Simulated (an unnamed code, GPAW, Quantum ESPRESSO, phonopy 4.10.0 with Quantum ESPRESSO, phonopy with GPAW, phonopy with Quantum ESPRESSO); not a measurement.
**Na3Ti (Pm-3m): zone-centre modes from displaced atoms**

Is this structure of Na3Ti (Pm-3m) stable at the zone centre, and do the programs agree?

Main program and level: Quantum ESPRESSO 7.5; DFT LDA, scalar-relativistic, plane waves, JTH PAW pseudopotentials (first level).

The structure was built from a prototype and need not be the compound's stable phase.

## 1. Starting point

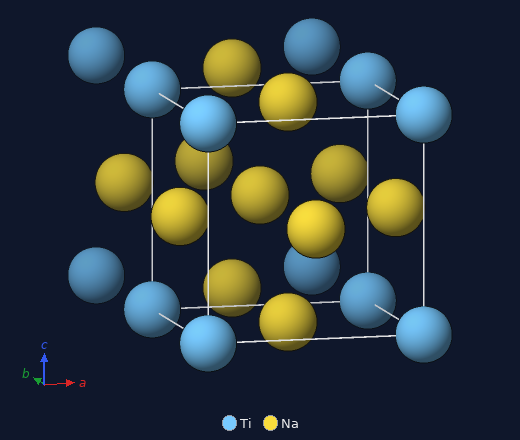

The starting structure, seen slightly off an axis (titanium blue, sodium yellow). 1×2×1 cells are drawn. Some periodic images of atoms are drawn too.

## 2. A probe with smearing

A cheap run with smearing and empty bands tells whether the crystal has a gap, which sets the smearing width and the k meshes later on.

This step: DFT PBEsol, scalar-relativistic, plane waves, PAW; PAW set soft_1 (unnamed code).

The input, input.yaml:

```yaml
crystal:
  lattice:
    - [4.978037, 0.0, 0.0]
    - [0.0, 4.978037, 0.0]
    - [0.0, 0.0, 4.978037]
  atoms:
    - { symbol: Ti, position: [0.0, 0.0, 0.0] }
    - { symbol: Na, position: [0.0, 0.5, 0.5] }
    - { symbol: Na, position: [0.5, 0.0, 0.5] }
    - { symbol: Na, position: [0.5, 0.5, 0.0] }
kpoints:
  mp_grid: { grid: [4, 4, 4] }
hamiltonian:
  xc: pbesol
  pseudopotentials: { kind: paw, paw: { folder: soft_1 }, xc_functional: pbe }
scf:
  occupations: { method: gaussian, width: 0.1 }
output:
  forces: true
  stress: true
  eigenvalues: true
```

Run with:

```sh
$ dft run input.yaml --threads 4 --pin off --max-ram 9216MiB --backend cpu --events-out ev --progress --plain --runs-dir out
```

Numbers of over 12 decimals in the logs are rounded to 6 here.

Output:

```text
Engine: dft, aarch64-unknown-linux-gnu
Pseudopotentials: kind: paw
Pseudopotential: Ti, paw, valence charge 12, recommended cutoff 420 eV (normal), soft_1/Ti.paw
Pseudopotential: Na, paw, valence charge 9, recommended cutoff 420 eV (normal), soft_1/Na.paw
Functional definition: PBEsol
  exchange = pbesol_x
  correlation = pbesol_c
Crystal: 4 atoms, lattice volume = 123.360 Å³
Basis set: ecut = 420 eV, 2469 PW (Γ), exchange–correlation on 72×72×72 points (8 copies of the dense FFT grid, shifted against one another)
Bands: 24, of which v1, the nominal top of the filled ones, is band 20 counted from 1 (19 counted from 0)
Symmetry: 48 space group operations
Space group: Pm-3m (ITA 221), of the structure as read, at distance tolerance 5.0e-5 Å
k-points: 10 of 64
Non-local potential: Ti, projectors of the file, l = 0: 3, l = 1: 2, l = 2: 3, l = 3: 1
Non-local potential: Na, projectors of the file, l = 0: 3, l = 1: 2, l = 2: 1
[...]
E_smearing   = -0.042171  (= −TS)
  E_closure    = 0.000000  (closes the sum)
  Σ components = -6897.999898   (vs F -6897.999898, Δ=0.00e0)
--- Forces (eV/Å), atoms counted from 1 ---
  atom   1  Ti    -0.00000000    -0.00000000    -0.00000000
  atom   2  Na     0.00000000    -0.00000000    -0.00000000
  atom   3  Na     0.00000000    -0.00000000     0.00000000
  atom   4  Na     0.00000000     0.00000000     0.00000000
  max |Σ_I F_I| component: 1.84e-28 eV/Å
--- Stress (GPa, compression-positive) ---
       -1.619701      -0.000000       0.000000
       -0.000000      -1.619701       0.000000
        0.000000       0.000000      -1.619701
  P = ⅓ Tr σ = -1.6197 GPa (-16.197 kbar)
--- Band table (eV; the first three rows and the last of 10) ---
  k-point 0: bands = [... 16 lower, -0.6074, 2.9273, 2.9273, 3.5171, 3.5171, 3.5171, 5.1563, 5.1563]
  k-point 1: bands = [... 16 lower, -0.2176, 2.5472, 2.9824, 3.3927, 3.3927, 3.5313, 3.7859, 5.5942]
  k-point 2: bands = [... 16 lower, 0.6566, 1.2794, 3.0390, 3.2934, 3.2934, 3.5455, 3.6777, 6.2632]
  k-point 9: bands = [... 16 lower, 2.7928, 2.7928, 2.7928, 3.3061, 3.6696, 3.6696, 3.6696, 3.7165]
[key lines of the parts left out:]
SCF converged after 10 iterations
Free energy (F): -6897.999898 eV
Fermi energy:    3.149285 eV
```

The job ended after 1.1 s (4 threads of Arm Neoverse V2, shared host; peak memory 0.37 GiB).

Numbers from this step:

```yaml
pressure: -1.620 GPa
volume_per_atom: 30.84 Å³
gap_on_the_k_mesh: 0 eV
```

No gap opens on this mesh, so smearing is kept; the start stands at -1.6 GPa.

## 3. Relaxing the cell, Quantum ESPRESSO LDA

A level has its own equilibrium cell, which is sought here; levels that aren't relaxed below take the first one's cell. Plane waves with JTH PAW potentials: the basis doesn't move with the atoms and converges with the cutoff.

This step: DFT LDA, scalar-relativistic, plane waves, JTH PAW pseudopotentials (Quantum ESPRESSO 7.5).

The input, relax.py:

```python
import os
import numpy as np
from ase.io import read, write
from ase.calculators.espresso import Espresso, EspressoProfile
from ase.constraints import FixSymmetry
from ase.optimize import BFGS
from ase.filters import FrechetCellFilter

def calculator(label):
    return Espresso(profile=EspressoProfile(command='mpirun -n 4 pw.x -nk 4', pseudo_dir=os.path.abspath('pseudo')), directory=label,
                    pseudopotentials={'Ti': 'Ti.upf', 'Na': 'Na.upf'}, kpts=(8, 8, 8),
                    input_data=dict(ecutwfc=68.0, ecutrho=340.0, occupations='smearing', smearing='fd', degauss=0.00735, conv_thr=1e-10,
                                    mixing_beta=0.7, electron_maxstep=200, tprnfor=True, tstress=True, disk_io='none'))

atoms = read('POSCAR')
atoms.set_constraint(FixSymmetry(atoms, symprec=1e-3))
atoms.calc = calculator('relax')
opt = BFGS(FrechetCellFilter(atoms), trajectory='relax.traj')
if not opt.run(fmax=0.002, steps=80):
    raise RuntimeError('relaxation not converged')
print('cell', atoms.cell.cellpar().round(4), 'volume per atom', round(atoms.get_volume() / len(atoms), 4))
```

The input, POSCAR:

```
Ti Na
 1.0000000000000000
     4.9780369999999996    0.0000000000000000    0.0000000000000000
     0.0000000000000000    4.9780369999999996    0.0000000000000000
     0.0000000000000000    0.0000000000000000    4.9780369999999996
 Ti  Na 
   1   3
Direct
  0.0000000000000000  0.0000000000000000  0.0000000000000000
  0.0000000000000000  0.5000000000000000  0.5000000000000000
  0.5000000000000000  0.0000000000000000  0.5000000000000000
  0.5000000000000000  0.5000000000000000  0.0000000000000000
```

Run with:

```sh
$ python relax.py
```

Output:

```text
[clock times left out]
Step          Energy          fmax
BFGS:    0    -6844.146437        0.456199
BFGS:    1    -6844.155053        0.446113
BFGS:    2    -6844.308776        0.067569
BFGS:    3    -6844.310547        0.012916
BFGS:    4    -6844.310858        0.000285
cell [ 4.6923  4.6923  4.6923 90.     90.     90.    ] volume per atom 25.8277
```

Relaxation path:

```csv
step,energy less that of the first step (eV),volume (Å³)
1,0.0000,123.36
2,-0.0086,122.76
3,-0.1623,105.66
4,-0.1641,102.87
5,-0.1644,103.31
```

```csv
"conventional cell, symmetrised",before,after,change
a (Å),4.978,4.692,-5.7 %
b (Å),4.978,4.692,-5.7 %
c (Å),4.978,4.692,-5.7 %
volume (Å³/atom),30.84,25.83,-16.3 %
```

Final coordinates:

```xyz
4
Lattice="4.6923 0.0000 0.0000 0.0000 4.6923 0.0000 0.0000 0.0000 4.6923" Properties=species:S:1:pos:R:3 pbc="T T T"
Ti    0.0000    0.0000    0.0000
Na    0.0000    2.3461    2.3461
Na    2.3461    0.0000    2.3461
Na    2.3461    2.3461    0.0000
```

Numbers from this step:

```
volume per atom : 25.83 Å³
```

The cutoff is raised for this step, since the stress converges more slowly than the forces and a low one would shrink the cell.

## 4. Displaced cells, Quantum ESPRESSO LDA (own cell)

At the zone centre all cells move alike, so single atoms of the unit cell are moved, by 0.03 Å along the few directions that symmetry leaves unlike.

The input, forces.py:

```python
import os
import numpy as np
from ase.io import read, write
from ase.calculators.espresso import Espresso, EspressoProfile
from glob import glob

def calculator(label):
    return Espresso(profile=EspressoProfile(command='mpirun -n 4 pw.x -nk 4', pseudo_dir=os.path.abspath('pseudo')), directory=label,
                    pseudopotentials={'Ti': 'Ti.upf', 'Na': 'Na.upf'}, kpts=(8, 8, 8),
                    input_data=dict(ecutwfc=50.0, ecutrho=250.0, occupations='smearing', smearing='fd', degauss=0.00735, conv_thr=1e-10,
                                    mixing_beta=0.7, electron_maxstep=200, tprnfor=True, tstress=False, disk_io='none'))

forces = []
for name in sorted(glob('POSCAR-*')):
    atoms = read(name, format='vasp')
    atoms.calc = calculator(name.replace('POSCAR', 'disp'))
    forces.append(atoms.get_forces())
    print(name, 'energy', round(atoms.get_potential_energy(), 6), 'eV  largest force', round(float(abs(forces[-1]).max()), 5), 'eV/A', flush=True)
np.save('forces.npy', np.array(forces))
```

The input, POSCAR:

```
Ti Na
 1.0000000000000000
     4.6922572999999996    0.0000000000000000    0.0000000000000000
     0.0000000000000000    4.6922572999999996    0.0000000000000000
     0.0000000000000000    0.0000000000000000    4.6922572999999996
 Ti  Na 
   1   3
Direct
  0.0000000000000000  0.0000000000000000  0.0000000000000000
  0.0000000000000000  0.5000000000000000  0.5000000000000000
  0.5000000000000000  0.0000000000000000  0.5000000000000000
  0.5000000000000000  0.5000000000000000  0.0000000000000000
```

The input, displace.py:

```python
import phonopy
from phonopy.interface.calculator import read_crystal_structure, write_supercells_with_displacements

cell, info = read_crystal_structure('POSCAR', interface_mode='vasp')
ph = phonopy.Phonopy(cell, supercell_matrix=[1, 1, 1], primitive_matrix='P')
ph.generate_displacements(distance=0.03)
write_supercells_with_displacements('vasp', ph.supercell, ph.supercells_with_displacements)
ph.save('phonopy_disp.yaml')
print(len(ph.supercells_with_displacements), 'displaced supercells of', len(ph.supercell), 'atoms')
```

Run with:

```sh
$ python displace.py
$ python forces.py
```

Output:

```text
POSCAR-001 energy -6844.154646 eV  largest force 0.07113 eV/A
POSCAR-002 energy -6844.154958 eV  largest force 0.03949 eV/A
```

The largest force components lie between 0.039 and 0.071 eV/Å. The forces are taken at 50 Ry, well under the cutoff of the relaxation, so they carry a larger basis error.

## 5. Force constants by phonopy, Quantum ESPRESSO LDA (own cell)

Forces over shifts give the constants, symmetry fills in the rest, and the drift of the forces is removed so that the acoustic modes vanish at Γ.

The input, phonons.py:

```python
import numpy as np
import phonopy

ph = phonopy.load('phonopy_disp.yaml', produce_fc=False, is_nac=False)
f = np.load('forces.npy')
ph.forces = f - f.mean(axis=1, keepdims=True)
ph.produce_force_constants()
ph.symmetrize_force_constants()
ph.run_qpoints([[0, 0, 0]])
print('THz', np.round(ph.qpoints.frequencies[0], 3))
ph.set_irreps([0, 0, 0], degeneracy_tolerance=0.05)
ph.show_irreps()
```

Run with:

```sh
$ python phonons.py
```

Output:

```text
THz [-0.     0.     0.     3.766  3.766  3.766  4.347  4.347  4.347  5.872
  5.872  5.872]

-------------------------------
  Irreducible representations
-------------------------------
q-point: [0. 0. 0.]
Point group: m-3m
Point group at q-point: m-3m

Original rotation matrices:

     1         2         3         4         5         6
 --------  --------  --------  --------  --------  --------
  1  0  0  -1  0  0   0 -1  0   0  1  0  -1  0  0   1  0  0
  0  1  0   0 -1  0   1  0  0  -1  0  0   0 -1  0   0  1  0
  0  0  1   0  0 -1   0  0  1   0  0 -1   0  0  1   0  0 -1

     7         8         9        10        11        12
 --------  --------  --------  --------  --------  --------
  0  1  0   0 -1  0   1  0  0  -1  0  0   0 -1  0   0  1  0
 -1  0  0   1  0  0   0 -1  0   0  1  0  -1  0  0   1  0  0
  0  0  1   0  0 -1   0  0 -1   0  0  1   0  0 -1   0  0  1

    13        14        15        16        17        18
 --------  --------  --------  --------  --------  --------
 -1  0  0   1  0  0   0  1  0   0 -1  0   0  0  1   0  0 -1
  0  1  0   0 -1  0   1  0  0  -1  0  0   1  0  0  -1  0  0
  0  0 -1   0  0  1   0  0 -1   0  0  1   0  1  0   0 -1  0

    19        20        21        22        23        24
 --------  --------  --------  --------  --------  --------
  0  0  1   0  0 -1   0  0  1   0  0 -1   0  0  1   0  0 -1
  0 -1  0   0  1  0  -1  0  0   1  0  0   0  1  0   0 -1  0
  1  0  0  -1  0  0   0 -1  0   0  1  0  -1  0  0   1  0  0

    25        26        27        28        29        30
 --------  --------  --------  --------  --------  --------
  0  0 -1   0  0  1   0  0 -1   0  0  1   0  0 -1   0  0  1
  1  0  0  -1  0  0   0 -1  0   0  1  0  -1  0  0   1  0  0
  0 -1  0   0  1  0  -1  0  0   1  0  0   0  1  0   0 -1  0

    31        32        33        34        35        36
 --------  --------  --------  --------  --------  --------
  0  0 -1   0  0  1   0  1  0   0 -1  0   1  0  0  -1  0  0
[...]
37        38        39        40        41        42
 --------  --------  --------  --------  --------  --------
[...]
43        44        45        46        47        48
 --------  --------  --------  --------  --------  --------
[...]
Transformation matrix:

 1.000  0.000  0.000
 0.000  1.000  0.000
 0.000  0.000  1.000

Rotation matrices after transformation matrix:

     E         i        C4        S4       C4^2       sgh
 --------  --------  --------  --------  --------  --------
[...]
C4        S4       C4^2       sgh       C2        sgd
 --------  --------  --------  --------  --------  --------
[...]
C4^2       sgh       C2        sgd       C3        S6
 --------  --------  --------  --------  --------  --------
[...]
C2        sgd       C3        S6        C4        S4
 --------  --------  --------  --------  --------  --------
[...]
C3        S6        C2        sgd       C3        S6
 --------  --------  --------  --------  --------  --------
[...]
C4        S4        C3        S6        C4        S4
 --------  --------  --------  --------  --------  --------
[...]
0  1  0   0 -1  0   0  0  1   0  0 -1   0  0  1   0  0 -1
  1  0  0  -1  0  0   1  0  0  -1  0  0   0 -1  0   0  1  0

    C3        S6        C2        sgd       C3        S6
 --------  --------  --------  --------  --------  --------
  0 -1  0   0  1  0  -1  0  0   1  0  0   0 -1  0   0  1  0
  0  0  1   0  0 -1   0  0  1   0  0 -1   0  0 -1   0  0  1
 -1  0  0   1  0  0   0  1  0   0 -1  0   1  0  0  -1  0  0

    C2        sgd       C3        S6        C4        S4
 --------  --------  --------  --------  --------  --------
 -1  0  0   1  0  0   0  1  0   0 -1  0   1  0  0  -1  0  0
  0  0 -1   0  0  1   0  0 -1   0  0  1   0  0 -1   0  0  1
  0 -1  0   0  1  0  -1  0  0   1  0  0   0  1  0   0 -1  0

Character table:

  1 (  -0.000): T1u
    ( 3,   0.0) ( 3, 180.0) ( 1,   0.0) ( 1, 180.0) ( 1, 180.0) ( 1,   0.0)
    ( 1,   0.0) ( 1, 180.0) ( 1, 180.0) ( 1,   0.0) ( 1, 180.0) ( 1,   0.0)
    ( 1, 180.0) ( 1,   0.0) ( 1, 180.0) ( 1,   0.0) ( 0,   0.0) ( 0,   0.0)
    ( 1, 180.0) ( 1,   0.0) ( 0,   0.0) ( 0,   0.0) ( 1,   0.0) ( 1, 180.0)
    ( 0,   0.0) ( 0,   0.0) ( 1, 180.0) ( 1,   0.0) ( 0,   0.0) ( 0,   0.0)
    ( 1,   0.0) ( 1, 180.0) ( 0,   0.0) ( 0,   0.0) ( 1,   0.0) ( 1, 180.0)
    ( 0,   0.0) ( 0,   0.0) ( 1, 180.0) ( 1,   0.0) ( 0,   0.0) ( 0,   0.0)
    ( 1, 180.0) ( 1,   0.0) ( 0,   0.0) ( 0,   0.0) ( 1,   0.0) ( 1, 180.0)

  4 (   3.766): T1u
    ( 3,   0.0) ( 3, 180.0) ( 1,   0.0) ( 1, 180.0) ( 1, 180.0) ( 1,   0.0)
    ( 1,   0.0) ( 1, 180.0) ( 1, 180.0) ( 1,   0.0) ( 1, 180.0) ( 1,   0.0)
    ( 1, 180.0) ( 1,   0.0) ( 1, 180.0) ( 1,   0.0) ( 0,   0.0) ( 0,   0.0)
    ( 1, 180.0) ( 1,   0.0) ( 0,   0.0) ( 0,   0.0) ( 1,   0.0) ( 1, 180.0)
    ( 0,   0.0) ( 0,   0.0) ( 1, 180.0) ( 1,   0.0) ( 0,   0.0) ( 0,   0.0)
    ( 1,   0.0) ( 1, 180.0) ( 0,   0.0) ( 0,   0.0) ( 1,   0.0) ( 1, 180.0)
    ( 0,   0.0) ( 0,   0.0) ( 1, 180.0) ( 1,   0.0) ( 0,   0.0) ( 0,   0.0)
    ( 1, 180.0) ( 1,   0.0) ( 0,   0.0) ( 0,   0.0) ( 1,   0.0) ( 1, 180.0)

  7 (   4.347): T2u
[...]
10 (   5.872): T1u
    ( 3,   0.0) ( 3, 180.0) ( 1,   0.0) ( 1, 180.0) ( 1, 180.0) ( 1,   0.0)
    ( 1,   0.0) ( 1, 180.0) ( 1, 180.0) ( 1,   0.0) ( 1, 180.0) ( 1,   0.0)
    ( 1, 180.0) ( 1,   0.0) ( 1, 180.0) ( 1,   0.0) ( 0,   0.0) ( 0,   0.0)
    ( 1, 180.0) ( 1,   0.0) ( 0,   0.0) ( 0,   0.0) ( 1,   0.0) ( 1, 180.0)
    ( 0,   0.0) ( 0,   0.0) ( 1, 180.0) ( 1,   0.0) ( 0,   0.0) ( 0,   0.0)
    ( 1,   0.0) ( 1, 180.0) ( 0,   0.0) ( 0,   0.0) ( 1,   0.0) ( 1, 180.0)
    ( 0,   0.0) ( 0,   0.0) ( 1, 180.0) ( 1,   0.0) ( 0,   0.0) ( 0,   0.0)
    ( 1, 180.0) ( 1,   0.0) ( 0,   0.0) ( 0,   0.0) ( 1,   0.0) ( 1, 180.0)
```

Worked out from the results:

| Item | Value |
| --- | --- |
| highest optical zone-centre mode (no LO-TO term) | 195.9 cm⁻¹ |
| lowest optical zone-centre mode | 125.6 cm⁻¹ |

No LO-TO term; unit eigenvectors of the mass-weighted matrix. Modes at Γ, with each element's share of the kinetic energy:

```csv
mode,frequency (cm⁻¹),symmetry,Ti %,Na %
1,0.0,T1u,41,59
2,0.0,T1u,41,59
3,0.0,T1u,41,59
4,125.6,T1u,41,59
5,125.6,T1u,41,59
6,125.6,T1u,41,59
7,145.0,T2u,0,100
8,145.0,T2u,0,100
9,145.0,T2u,0,100
10,195.9,T1u,18,82
11,195.9,T1u,18,82
12,195.9,T1u,18,82
```

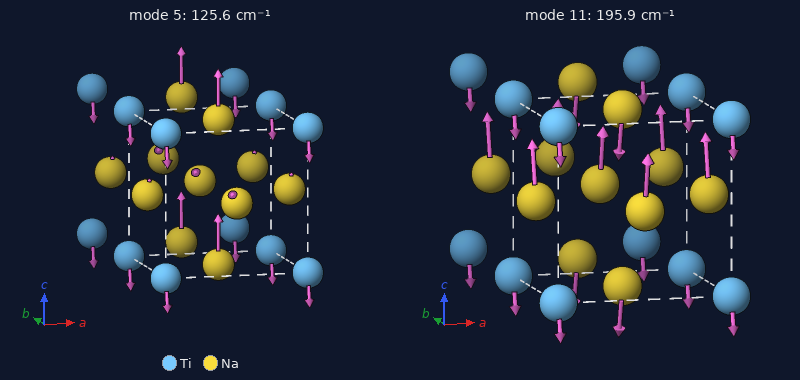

Displacement patterns of modes 5 and 11 at Γ; arrows are exaggerated. 1×2×1 cells are drawn. Some periodic images of atoms are drawn too.

The lowest optical mode at Γ lies at 126 cm⁻¹.

## 6. Forces on displaced atoms, GPAW LDA

Plane waves don't move with the atoms and converge with the cutoff; the PAW setups add fixed atomic parts.

This step: DFT LDA, scalar-relativistic, plane waves, GPAW PAW setups (GPAW 26.7.0).

The input, forces.py:

```python
import os
import numpy as np
from ase.io import read, write
from gpaw import GPAW, PW, FermiDirac
from glob import glob
from ase.parallel import parprint, world

def calculator(label):
    return GPAW(mode=PW(650), xc='LDA', kpts={'size': (10, 10, 10), 'gamma': True}, occupations=FermiDirac(0.1),
                convergence={'forces': 1e-4, 'density': 1e-7}, maxiter=200, txt=label + '.txt')

forces = []
for name in sorted(glob('POSCAR-*')):
    atoms = read(name, format='vasp')
    atoms.calc = calculator(name.replace('POSCAR', 'disp'))
    forces.append(atoms.get_forces())
    parprint(name, 'energy', round(atoms.get_potential_energy(), 6), 'eV  largest force', round(float(abs(forces[-1]).max()), 5), 'eV/A', flush=True)
if world.rank == 0:
    np.save('forces.npy', np.array(forces))
```

POSCAR is that of step 4.

displace.py is that of step 4.

Run with:

```sh
$ python displace.py
$ mpirun -n 4 gpaw python forces.py
```

Output:

```text
POSCAR-001 energy -8.48222 eV  largest force 0.07101 eV/A
POSCAR-002 energy -8.482533 eV  largest force 0.03931 eV/A
```

Numbers from this step:

* net force left over, by displaced cell: 1.00e-5, 0 eV/Å

The largest force components lie between 0.039 and 0.071 eV/Å.

(Continued in part 2 of 2.)

[Host names and launcher messages were left out of these logs when they were recorded.]

[Logs are printed without paths, hosts, clocks, repeated set-up lines and the standing remarks that a program may print on its own settings, such as how far it seeks lower states.]

[Hosts, paths, dates, database ids (printed as entryN), source tags and the programs' standing remarks are cut or masked in the printed files.]
